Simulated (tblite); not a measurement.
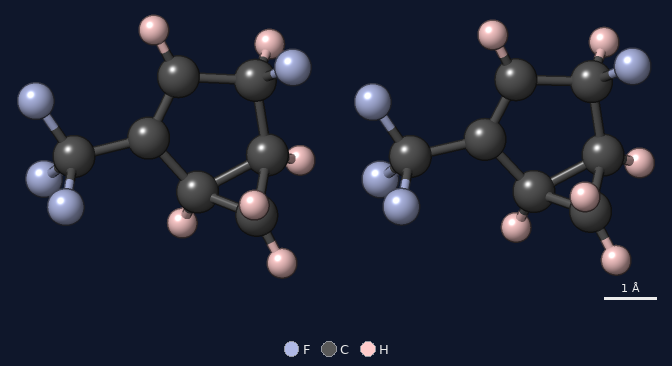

Two geometries of C7H6F4, drawn at one scale. One is the start of a relaxation, the other its converged end. A ball-and-stick model, seen face on.

Method: GFN2-xTB geometry optimisation, gas phase (tblite 0.8.0). 

**Which of the two is the end point?**

The right one is the relaxed one. An H atom moves most after the best rigid fit: 0.20 Å. By element the largest moves are H 0.20 Å, C 0.09 Å, F 0.08 Å. Among the contacts that change: C–F 1.341 → 1.380 Å, C–F 1.366 → 1.339 Å, C–C 1.527 → 1.509 Å, C–C 1.505 → 1.498 Å. Among the angles between lasting bonds that change: C–C–C 122.4° → 115.6°, C–C–C 120.1° → 113.6°, C–C–H 118.5° → 124.0°. The energy falls by 0.188 eV in 39 geometry steps. Cost: 0.2 s on 2 threads of Intel(R) Xeon(R) 6975P-C, on a shared host.
